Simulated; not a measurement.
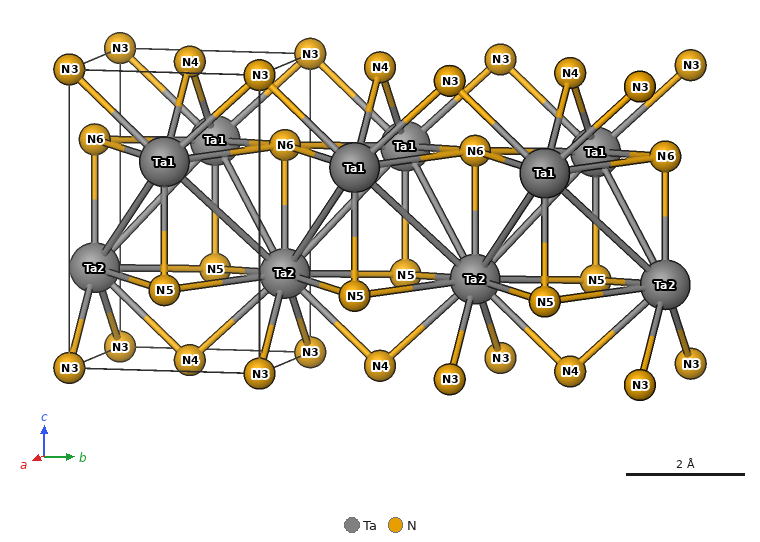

Figure 1. The input geometry (ball-and-stick view of the cell of the calculation, repeated 1 × 3 × 1, seen slightly off an axis; atoms are numbered from 1 in the order of the input).

TaN2: single-point calculation

The run: single-point calculation of TaN2 (6 atoms in the cell). Method and program: DFT PBE, scalar-relativistic, plane waves, PAW, spin-polarised.

The structure was made by swapping elements on the sites of another compound; it need not be a known phase. It belongs to a series of runs on one base structure; here: Cu2Sb type (P4/nmm, No. 129). Figures and captions count atoms from 1; the log counts them from 0 in places.

Input:
```yaml
crystal:
  lattice:
    - [3.341927449, 0.0, 0.0]
    - [0.0, 3.341927449, 0.0]
    - [0.0, 0.0, 5.0991182595]
  atoms:
    - { symbol: Ta, position: [0.0, 0.5, 0.7], spin: 1.0 }
    - { symbol: Ta, position: [0.5, 0.0, 0.3], spin: 1.0 }
    - { symbol: "N", position: [0.0, 0.0, 0.0] }
    - { symbol: "N", position: [0.5, 0.5, 0.0] }
    - { symbol: "N", position: [0.0, 0.5, 0.27] }
    - { symbol: "N", position: [0.5, 0.0, 0.73] }
basis:
  ecutwfc: 420
kpoints:
  mp_grid: { grid: [6, 6, 4] }
hamiltonian:
  xc: pbe
scf:
  occupations: { method: gaussian, width: 0.1 }
  lower_state_search: "off"
output:
  forces: true
  stress: true
  eigenvalues: true
  populations: true
magnetization:
  spin_polarized: true
```

Machine: 1 thread of Intel Xeon (Sapphire Rapids), 176 GiB of memory available, shared host.

Run as:
```bash
dft run input.yaml --threads 1 --pin off --max-ram 2560MiB --backend cpu --events-out ev --progress --plain --runs-dir out
```

Log:
```
Engine: dft, x86_64-unknown-linux-gnu
Pseudopotentials: kind: paw
Pseudopotential: Ta, paw, valence charge 13, recommended cutoff 420 eV (normal), Ta.paw
Pseudopotential: N, paw, valence charge 5, recommended cutoff 420 eV (normal), N.paw
Functional definition: PBE
  parameter kappa = 0.804
  parameter beta = 0.06672455060314922
  exchange = pbe_x(kappa = kappa, mu = beta*pi^2/3)
  correlation = pbe_c(beta = beta)
Crystal: 6 atoms, lattice volume = 56.949 Å³
Basis set: ecut = 420 eV, 1121 PW (Γ), exchange–correlation on 48×48×72 points (8 copies of the dense FFT grid, shifted against one another)
Bands: 30, of which v1, the nominal top of the filled ones, is band 23 counted from 1 (22 counted from 0)
Symmetry: 16 space group operations
Space group: P4/nmm (ITA 129), of the structure as read, at distance tolerance 3.8e-5 Å
Magnetic group: BNS 129.411 (UNI 1071), of the structure as read, at distance tolerance 3.8e-5 Å
k-points: 30 of 144
Non-local potential: Ta, projectors of the file, l = 0: 3, l = 1: 2, l = 2: 2, l = 3: 1
Non-local potential: N, projectors of the file, l = 0: 2, l = 1: 2, l = 2: 1
PAW form: soft (Blöchl's): semilocal exchange-correlation on the pseudo side does not see the compensation charge
PAW one-centre angular grid: Ta, 590 points (default); XC on 64 Gauss nodes
PAW one-centre angular grid: N, 110 points (default); XC on 64 Gauss nodes
Initial density: superposition of atomic densities (chi_scale 0.1, normalization cell, long waves kept (reshape's long-wave potential 0.10 eV rms))
Starting moments: Σ|m| = 2 μB on 2 of 6 sites
Initial wavefunctions: pseudopotential atomic-orbital guess
Functional: x = pbe(κ = 0.804, μ = 0.2195149727645171), c = pbe(β = 0.06672455060314922)
SCF iter   1: F=—  HF=-21396.115233 eV  |F-HF|=—  |Δ(HF+E_count)|=         —  Δρ=5.11e-2 (↑4.04e-2 ↓5.11e-2)  dr2=4.41e0  dr2_m=5.44e-1  M=0.522 μB ∫|m|=0.544 μB  β_m=0.30  ethr=3.10e-3  ⟨swp⟩=5.0  Hψ=7463  notcnv=0
preconditioner: auto → Kerker (q_TF=auto, 2.633 Å⁻¹)  [metal: Δε(μ)=0.017 eV  Ē_g=9.296 eV  σ=0.100 eV  W_gap=0.10  n_scr=16 (ndim 8)  ℏωp=27.0 eV  f_vac=0.000  D(μ)=4.42/eV (n_scr^D=46)]
spin=Collinear: Kerker preconditioning applied to the charge; magnetization (m = ρ↑ − ρ↓) channel mixes plain (no charge-response kernel on spin).
SCF iter   2: F=—  HF=-21395.840648 eV  |F-HF|=—  |Δ(HF+E_count)|=   2.75e-1  Δρ=3.44e-2 (↑2.85e-2 ↓3.44e-2)  dr2=1.50e0  dr2_m=3.02e-1  M=0.397 μB ∫|m|=0.421 μB  β_m=0.30  ethr=3.10e-3  ⟨swp⟩=2.0  Hψ=2509  notcnv=0  defer=86
SCF iter   3: F=—  HF=-21395.719206 eV  |F-HF|=—  |Δ(HF+E_count)|=   1.21e-1  Δρ=2.23e-2 (↑2.07e-2 ↓2.23e-2)  dr2=3.69e-1  dr2_m=1.67e-1  M=0.301 μB ∫|m|=0.328 μB  β_m=0.30  ethr=3.10e-3  ⟨swp⟩=2.0  Hψ=1991  notcnv=0  defer=86
SCF iter   4: F=—  HF=-21395.663028 eV  |F-HF|=—  |Δ(HF+E_count)|=   5.62e-2  Δρ=1.37e-2 (↑1.37e-2 ↓1.30e-2)  dr2=1.24e-2  dr2_m=8.88e-2  M=0.261 μB ∫|m|=0.280 μB  β_m=0.30  ethr=8.03e-4  ⟨swp⟩=2.2  Hψ=3010  notcnv=0  defer=106
SCF iter   5: F=—  HF=-21395.680332 eV  |F-HF|=—  |Δ(HF+E_count)|=   1.73e-2  Δρ=1.03e-2 (↑1.03e-2 ↓9.44e-3)  dr2=5.83e-3  dr2_m=4.81e-2  M=0.224 μB ∫|m|=0.239 μB  β_m=0.30  ethr=2.70e-5  ⟨swp⟩=1.7  Hψ=2363  notcnv=0  defer=104
SCF iter   6: F=—  HF=-21395.690471 eV  |F-HF|=—  |Δ(HF+E_count)|=   1.01e-2  Δρ=7.16e-3 (↑7.16e-3 ↓7.02e-3)  dr2=3.81e-4  dr2_m=2.61e-2  M=0.196 μB ∫|m|=0.206 μB  β_m=0.30  ethr=1.27e-5  ⟨swp⟩=2.8  Hψ=3114  notcnv=0  defer=104
SCF iter   7: F=—  HF=-21395.696093 eV  |F-HF|=—  |Δ(HF+E_count)|=   5.62e-3  Δρ=5.31e-3 (↑5.31e-3 ↓5.19e-3)  dr2=1.41e-4  dr2_m=1.43e-2  M=0.172 μB ∫|m|=0.179 μB  β_m=0.30  ethr=8.28e-7  ⟨swp⟩=2.1  Hψ=2609  notcnv=0  defer=104
Mixer restart at iter 7: flushing history
spin-set hold released at iteration 7 (site moments contracting): the magnetisation degrees of freedom join the quasi-Newton model from the next iteration; the mixer history was flushed
SCF iter   8: F=—  HF=-21395.699344 eV  |F-HF|=—  |Δ(HF+E_count)|=   3.25e-3  Δρ=3.95e-3 (↑3.95e-3 ↓3.86e-3)  dr2=8.69e-5  dr2_m=7.93e-3  M=0.153 μB ∫|m|=0.158 μB  β_m=0.65  ethr=3.06e-7  ⟨swp⟩=2.0  Hψ=2609  notcnv=0  defer=104
SCF iter   9: F=—  HF=-21395.704086 eV  |F-HF|=—  |Δ(HF+E_count)|=   4.74e-3  Δρ=4.43e-4 (↑3.91e-4 ↓4.43e-4)  dr2=1.66e-5  dr2_m=8.72e-5  M=0.085 μB ∫|m|=0.086 μB  β_m=0.82  ethr=1.89e-7  ⟨swp⟩=3.0  Hψ=3583  notcnv=0  defer=103
SCF iter  10: F=—  HF=-21395.704168 eV  |F-HF|=—  |Δ(HF+E_count)|=   8.18e-5  Δρ=3.16e-4 (↑3.16e-4 ↓2.65e-4)  dr2=4.34e-5  dr2_m=3.59e-5  M=0.069 μB ∫|m|=0.070 μB  β_m=0.91  ethr=3.61e-8  ⟨swp⟩=2.1  Hψ=3128  notcnv=0  defer=103
SCF iter  11: F=—  HF=-21395.704212 eV  |F-HF|=—  |Δ(HF+E_count)|=   4.38e-5  Δρ=2.37e-4 (↑2.19e-4 ↓2.37e-4)  dr2=2.18e-5  dr2_m=2.25e-5  M=0.056 μB ∫|m|=0.056 μB  β_m=0.96  ethr=3.61e-8  ⟨swp⟩=2.2  Hψ=2787  notcnv=0  defer=103
SCF iter  12: F=—  HF=-21395.704238 eV  |F-HF|=—  |Δ(HF+E_count)|=   2.63e-5  Δρ=1.64e-4 (↑1.57e-4 ↓1.64e-4)  dr2=1.19e-7  dr2_m=1.34e-5  M=0.043 μB ∫|m|=0.044 μB  β_m=0.98  ethr=3.61e-8  ⟨swp⟩=2.0  Hψ=2609  notcnv=0  defer=103
SCF iter  13: F=—  HF=-21395.704276 eV  |F-HF|=—  |Δ(HF+E_count)|=   3.76e-5  Δρ=8.05e-5 (↑8.05e-5 ↓5.41e-5)  dr2=8.86e-7  dr2_m=2.26e-6  M=0.018 μB ∫|m|=0.018 μB  β_m=0.99  ethr=2.60e-10  ⟨swp⟩=4.6  Hψ=4981  notcnv=0  defer=103
SCF iter  14: F=—  HF=-21395.704283 eV  |F-HF|=—  |Δ(HF+E_count)|=   7.40e-6  Δρ=3.28e-5 (↑1.57e-5 ↓3.28e-5)  dr2=1.31e-6  dr2_m=1.45e-7  M=0.004 μB ∫|m|=0.004 μB  β_m=0.82  ethr=2.60e-10  ⟨swp⟩=3.2  Hψ=4042  notcnv=0  defer=103
iter 15 did not close the SCF: its close was put off for a magnetic moment that had not settled (scf_convergence_deferred on its scf_iter line)
SCF iter  15: F=-21395.704284 eV  HF=-21395.704284 eV  |F-HF|=3.89e-9  |Δ(HF+E_count)|=   2.33e-7  Δρ=6.09e-6 (↑6.09e-6 ↓5.64e-6)  dr2=9.29e-9  dr2_m=1.72e-8  M=0.001 μB ∫|m|=0.001 μB  β_m=0.91  ethr=2.17e-10  ⟨swp⟩=7.6  Hψ=7819  notcnv=0
iter 16 did not close the SCF: its close was put off for a magnetic moment that had not settled (scf_convergence_deferred on its scf_iter line)
SCF iter  16: F=-21395.704284 eV  HF=-21395.704284 eV  |F-HF|=5.46e-11  |Δ(HF+E_count)|=   3.56e-8  Δρ=1.39e-6 (↑1.39e-6 ↓1.15e-6)  dr2=5.06e-10  dr2_m=7.88e-10  M=0.000 μB ∫|m|=0.000 μB  β_m=0.95  ethr=2.02e-11  ⟨swp⟩=2.0  Hψ=5444  notcnv=0
SCF iter  17: F=-21395.704284 eV  HF=-21395.704284 eV  |F-HF|=4.00e-11  |Δ(HF+E_count)|=  8.51e-10  Δρ=2.55e-7 (↑2.55e-7 ↓2.54e-7)  dr2=3.99e-12  dr2_m=3.29e-11  M=-0.000 μB ∫|m|=0.000 μB  ethr=1.10e-12  ⟨swp⟩=1.0  Hψ=4656  notcnv=0
WARN: the starting moments were not kept: the SCF closed with an absolute magnetisation of 1.0e-5 μB, where they sum to 2 μB in size (2 sites). That is at most 0.1 of that sum. Measured as dr2_m measures the in/out step, that magnetisation stands 1.4e-11 eV from none, at or under the dr2_threshold of 1.0e-7 eV: it is no larger than a step whose dr2_m would equal this threshold. The system may hold no moment; this SCF shows only that its start led to no more than that. To try another start: raise the starting moments (crystal.atoms[].spin, magnetization.per_species, magnetization.initial_magnetization, or on a non-collinear deck that types none of these the spinor_matrix: blocks that start its atoms; where the total moment is fixed, keep their sum and leave initial_magnetization as it is; typed ones take the place of any that the run laid by itself, positive ones on a crystal's lanthanoids without a Hubbard term where scf.initial_density.shell_occupations: [] is typed) or, if the notice of its spin-set hold's release reads "site moments contracting" or "site moments show no strong build", lengthen the hold (scf.mixing.spin_hold: { on: { confirm: 4 } }). Each may lead to a state that holds a moment. A second SCF, from the converged charge density, with the starting moments and any scf.initial_density.shell_occupations laid on it anew, would have followed, and was not run: the deck does not ask for one (magnetization.retry_lost_moments is false, the default). To let it run, set magnetization.retry_lost_moments: true and run the deck again, where that key's refused combinations let it; where memory then withholds it, that run's warning says so.
SCF 1 converged in 17 iterations: F = -21395.704284 eV  dr2 = 3.99e-12
  greatest PAW one-centre occupation: 0.999 electrons in one spin orbital (limit 2), on the Ta atom at site 1 (counted from 0), in its partial waves of l = 0
```

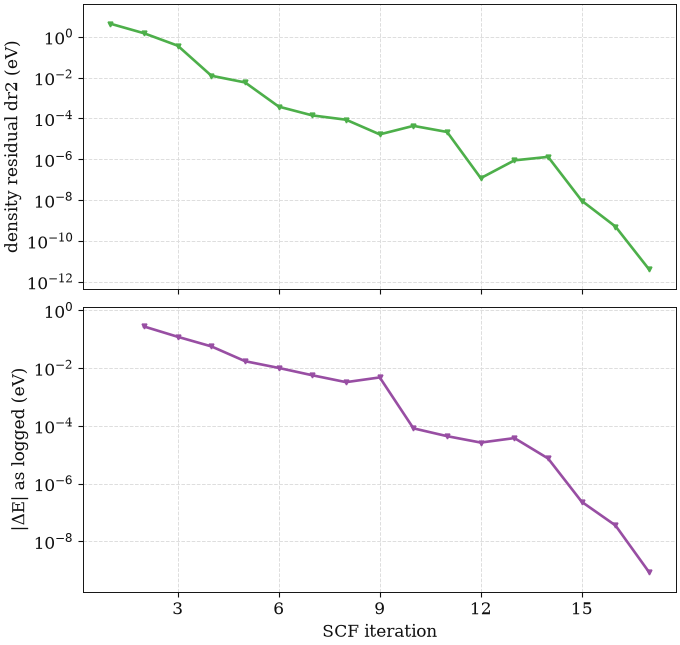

Figure 2. Convergence of the self-consistent field: density residual dr2 and size of the energy change against the SCF iteration. The residual falls unevenly and jumps up by a factor of two or more 2 times on the way down.

```
SCF converged after 17 iterations
Magnetization: -0.0000 μB (23.0000 up, 23.0000 down)
Absolute magnetization: 0.0000 μB (∫|ρ↑−ρ↓|, with the PAW one-centre terms)
Spin contamination: 0.0000 ħ² per cell (⟨S²⟩ above its minimum at these occupations)
Per-site moments (μB) at R_I (Å): [(-7.800130343678412e-7, 0.9044561012788124), (-7.800130344828974e-7, 0.9044561012788124), (-1.9606324236176847e-6, 0.8930975742597147), (-1.960632423636727e-6, 0.8930975742597147), (-1.4317810562006403e-7, 0.8930975742597147), (-1.4317810572364507e-7, 0.8930975742597147)]
Free energy (F): -21395.704284 eV
Harris-Foulkes:  -21395.704284 eV  (|F-HF|=4.00e-11)
Internal energy: -21395.679834 eV  (E = F + TS)
E sigma→0 (E₀):  -21395.692059 eV
Entropy (-TS):   -0.024449 eV (-4.075 meV/atom)
Fermi energy:    17.563659 eV
--- Per-component energies (eV) ---
  E_band       = -92.726398
  E_kinetic    = 1242.220381
  E_local      = -1439.223240  (includes V_loc(G=0)·N_el)
  E_nonlocal   = 214.561500
  E_hartree    = 450.022688
  E_xc         = -676.401167
  E_vxc        = -712.748050  (∫ρ·V_xc dr)
  E_paw        = -17297.946342  (= ΣΔE_a)
  E_vpaw       = -297.582930  (= ΣTr[D̂ρ^β])
  E_aug_tail   = 0.000560  (compensation charges beyond the density's cutoff)
  E_ewald      = -3888.914216
  E_smearing   = -0.024449  (= −TS)
  E_closure    = 0.000000  (closes the sum)
  Σ components = -21395.704284   (vs F -21395.704284, Δ=0.00e0)
--- Forces (eV/Å), atoms counted from 1 ---
  atom   1  Ta     0.00000000     0.00000000     4.17505888
  atom   2  Ta     0.00000000     0.00000000    -4.17505888
  atom   3  N      0.00000000     0.00000000     0.00000000
  atom   4  N      0.00000000     0.00000000     0.00000000
  atom   5  N      0.00000000     0.00000000     6.80307176
  atom   6  N      0.00000000     0.00000000    -6.80307176
  max |Σ_I F_I| component: 6.94e-18 eV/Å
--- Stress (GPa, compression-positive) ---
       -4.733473       0.000000       0.000000
        0.000000      -4.733473       0.000000
        0.000000       0.000000      22.693764
  P = ⅓ Tr σ = 4.4089 GPa (44.089 kbar)
--- Band table (eV; the first three rows and the last of 60) ---
  k-point 0 ↑: bands = ["-51.2460", "-51.2102", "-17.7983", "-17.7983", "-17.7876", "-17.6267", "-17.6267", "-17.4409", "-1.0429", "2.0726", "5.0716", "5.2163", "11.3780", "11.3780", "12.5106", "12.8481", "14.4289", "14.5330", "14.5330", "14.7152", "14.7152", "15.7064", "17.0525", "17.3960", "17.3960", "17.9425", "18.1318", "19.8320", "21.2671", "21.7187"]
  k-point 1 ↑: bands = ["-51.2451", "-51.2111", "-17.7915", "-17.7915", "-17.7552", "-17.6336", "-17.6336", "-17.4794", "-0.7717", "1.8549", "4.8302", "5.2433", "11.2275", "11.2275", "12.3445", "12.4035", "14.0659", "14.0659", "14.5696", "15.6908", "15.6908", "16.6918", "16.8115", "17.6759", "17.6759", "18.2227", "18.4322", "19.6958", "20.5911", "20.5911"]
  k-point 2 ↑: bands = ["-51.2442", "-51.2120", "-17.7841", "-17.7841", "-17.7100", "-17.6411", "-17.6411", "-17.5307", "-0.4118", "1.5147", "4.6532", "5.2709", "11.0978", "11.0978", "11.9818", "12.1098", "13.8590", "13.8590", "15.2892", "15.9285", "16.9831", "16.9831", "17.4208", "17.4208", "18.3324", "18.4365", "19.1983", "19.5418", "19.6926", "19.6946"]
  k-point 29 ↓: bands = ["-51.2145", "-51.2145", "-17.9981", "-17.9981", "-17.7986", "-17.7986", "-17.5635", "-17.5635", "2.4484", "2.4484", "3.1159", "3.1159", "9.8578", "9.8578", "11.4524", "11.4524", "13.5058", "13.5058", "15.4504", "15.4504", "17.6087", "17.6087", "18.2484", "18.2484", "20.2713", "20.2713", "21.6331", "21.6331", "21.8965", "21.8965"]
--- Löwdin populations: 6 sites ---
  site symbol       q [e]    m [muB]
     0     Ta     11.9264    -0.0000
     1     Ta     11.9264    -0.0000
     2      N      5.3916    -0.0000
     3      N      5.3916    -0.0000
     4      N      5.5668    -0.0000
     5      N      5.5668    -0.0000
  spilling = 0.005011 (of n_electrons = 46.000000)
```

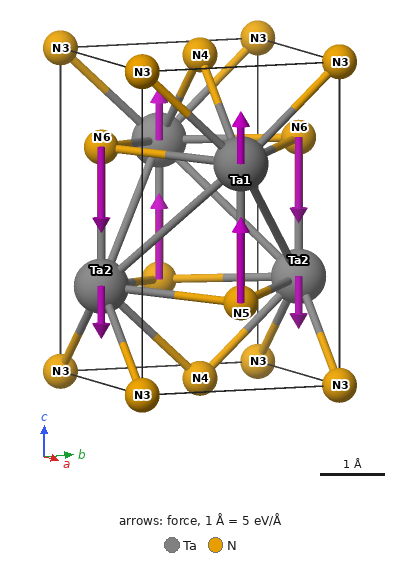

Figure 3. Forces on the atoms as pink arrows (ball-and-stick view of the cell of the calculation, seen slightly off an axis; atoms are numbered from 1 in the order of the input). The largest act on N5, N6 (6.80 eV/Å); Ta1, Ta2 (4.18 eV/Å). The geometry is not a stationary point of this energy.

Key numbers:

```csv
quantity,value
outcome,converged
space group (tolerance 0.01 Å),P4/nmm (129)
electrons treated,46
free energy,−21395.7043 eV
Fermi energy,17.564 eV
gap on the k-point mesh,none (metallic)
net moment of the cell,0.00 μB
integrated absolute moment,0.00 μB
pressure,4.41 GPa
largest force (length of the vector),6.803 eV/Å
wall time,10 s
peak memory,0.4 GiB
```

Remarks:

Warnings of the run: some starting moments were not kept. Spin–orbit coupling is left out, which matters for Ta.
